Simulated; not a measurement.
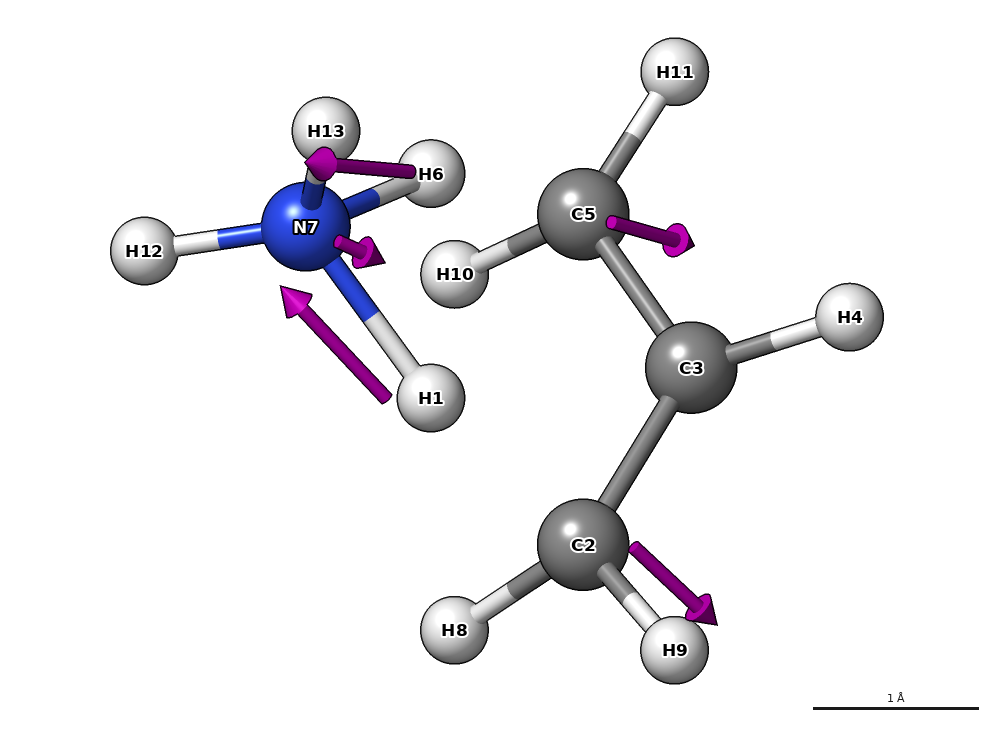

Arrows show the forces on the atoms, 0.9 Å of arrow for 1 eV/Å; forces under a tenth of the largest aren't drawn. Level of theory: PBE0-D4/def2-SVP.

List the force components in the frame of the picture (x right, y up, z towards the viewer), in eV/Å.

```csv
atom,Fx,Fy,Fz
H1,−0.72,0.77,0.34
C2,0.57,−0.54,−0.36
C3,−0.01,−0.01,−0.01
H4,−0.01,0.00,0.00
C5,0.57,−0.16,−0.62
H6,−0.72,0.06,0.84
N7,0.33,−0.15,−0.22
H8,0.01,0.00,0.01
H9,0.00,0.01,−0.01
H10,0.01,0.01,0.01
H11,0.00,−0.02,0.00
H12,0.00,0.01,0.02
H13,−0.02,0.00,0.00
```

Run time: a run of the PBE0-D4/def2-SVP calculation behind this (13 atoms in its input) took 71 s (wall time) on 4 threads of Arm Neoverse V1. The host was shared with other jobs. The program was a development build.
